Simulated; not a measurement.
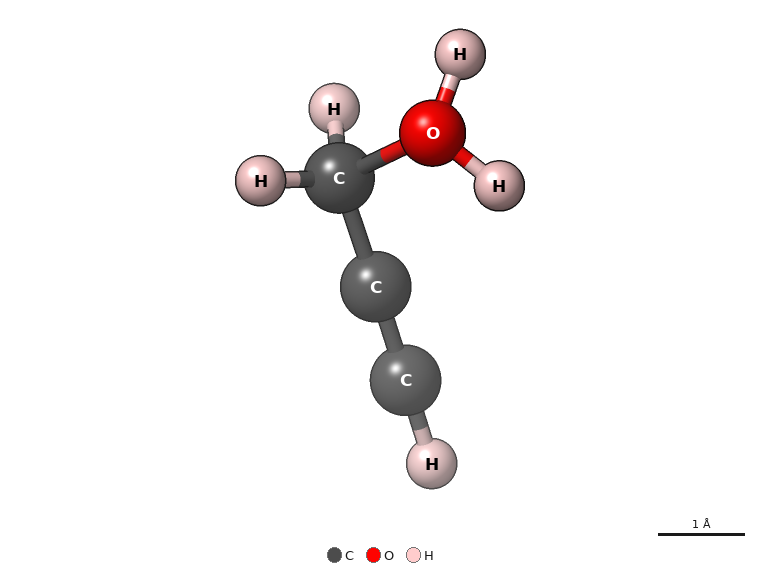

Depth is shown by fading: the farther an atom, the more it takes the colour of the background. The species has charge +1 and is a spin singlet. The computed structure is the end point of a PBE-D4/def2-SVP optimisation. No frequency run is at hand to confirm it as a minimum. Masses are those of the most abundant isotopes; constants are for the rigid equilibrium geometry.

> Classify the rotor and give the rotational constants (MHz).

An asymmetric top (C1): A = 26289, B = 4448, C = 3933 MHz. Ray's parameter κ is −0.95, close to the prolate limit.

Run time: the run behind this (9 atoms in its input) needed 24 s on 2 threads of Arm Neoverse V2. The host was shared, and the program was a development build.
